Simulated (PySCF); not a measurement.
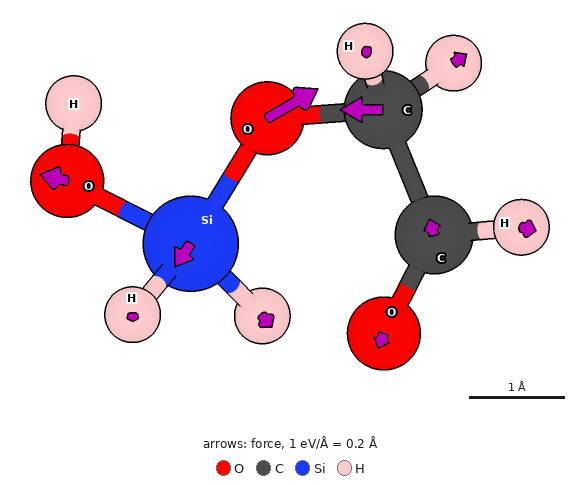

Starting geometry of C2H6O3Si with the computed forces as purple arrows. The picture is a ball-and-stick view, seen at a tilt.

The start comes from GFN2-xTB. Its atoms were then displaced at random by about 0.01 Å.

Level of theory: PBE0-D3(BJ)/def2-SVP geometry optimisation, gas phase in PySCF. 

Question: What follows when this structure is relaxed?

Answer: It isn't relaxed: the largest force vector, on an O atom, is 3.51 eV/Å. The final displacements have little in common with the starting forces (cosine between the two patterns 0.24). The energy falls by 0.283 eV in 11 geometry steps. The largest move after the best rigid fit is that of an H atom, 0.26 Å. By element the largest moves are H 0.26 Å, O 0.20 Å, Si 0.09 Å, C 0.04 Å. Some distances before and after: O–Si 2.635 → 2.714 Å, O–Si 1.616 → 1.683 Å, C–O 1.426 → 1.372 Å, H–Si 1.442 → 1.492 Å. Among the angles between lasting bonds that change: Si–O–H 121.1° → 116.3°, H–C–H 109.5° → 105.1°, O–C–H 108.7° → 112.3°. Among other motions, groups turn about O–Si by about 25°.

Time and hardware: the PBE0-D3(BJ)/def2-SVP geometry optimisation behind this (12 atoms in its input) took 70 s (wall time) on one thread of Arm Neoverse V1, with a peak memory of 0.48 GiB. The host was shared with other jobs.
